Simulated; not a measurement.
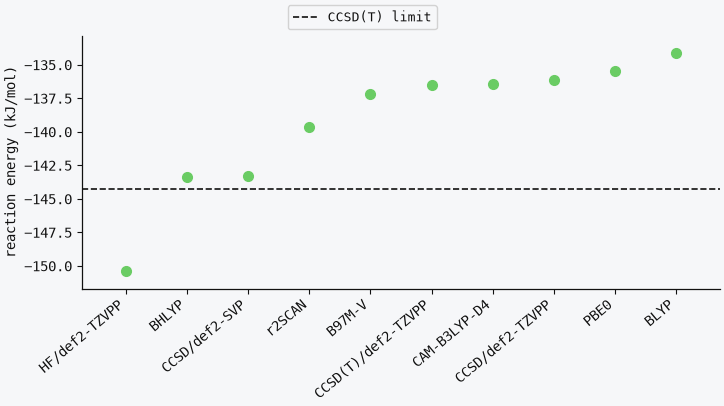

Electronic reaction energy of InBH₃OF (O[B](F)[InH2]) + CH₄Se (C[SeH]) → CH₅InSe (C[Se][InH2]) + BH₂OF (OBF) (SMILES in brackets) at several levels (functionals in def2-TZVPP unless a basis is named), isolated molecules at PBE0-D4 triple-zeta geometries, minima by their frequencies, no zero-point or thermal terms. The line is frozen-core CCSD(T) at the basis limit (MP2 extrapolated from triple and quadruple zeta, plus CCSD(T) less MP2 in a smaller set). No dispersion term is added to BHLYP, r2SCAN, PBE0 and BLYP. The distance of CCSD/def2-SVP, CCSD(T)/def2-TZVPP and CCSD/def2-TZVPP to the limit includes basis error. Core potentials past Kr. The limit lies 7.7 kJ/mol from CCSD(T)/def2-TZVPP, so the line itself is uncertain by a part of that.

Which level comes closest to the line (CCSD(T) limit), and which misses most?

Closest BHLYP (−143.4 kJ/mol), against −144.2 kJ/mol; farthest BLYP (−134.1 kJ/mol).

What range do the values span, the line included?

From −150.4 kJ/mol (HF/def2-TZVPP) to −134.1 kJ/mol (BLYP).

Caveats: no scalar relativity up to krypton; outer-core shells are correlated without core-valence functions, which makes the correlated values less sure; spin-orbit coupling is left out, and with In it can shift these values.
